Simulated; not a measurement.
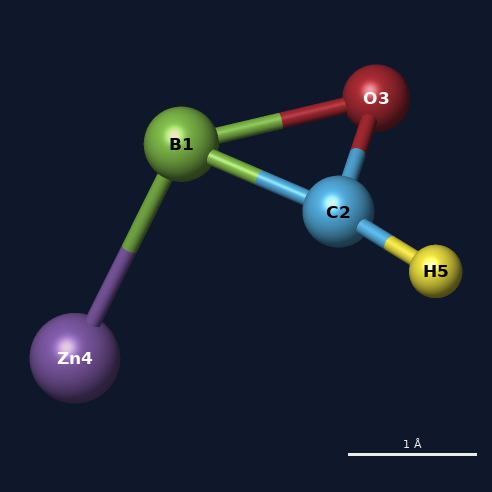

The atoms are numbered. Computed geometry: PBE-D4/def2-SVP optimisation. No frequency run is at hand to confirm it as a minimum.

Estimate the angles C2–B1–O3, C2–B1–Zn4, O3–B1–Zn4, B1–C2–O3, B1–C2–H5, O3–C2–H5, B1–O3–C2.

| angle | degrees |
| --- | --- |
| C2–B1–O3 | 50.6 |
| C2–B1–Zn4 | 103.9 |
| O3–B1–Zn4 | 119.5 |
| B1–C2–O3 | 68.4 |
| B1–C2–H5 | 168.2 |
| O3–C2–H5 | 123.0 |
| B1–O3–C2 | 61.0 |

Run time: the run behind this (5 atoms in its input) took 20 s on 2 threads of Arm Neoverse V1. The host was shared, and the program was a development build.
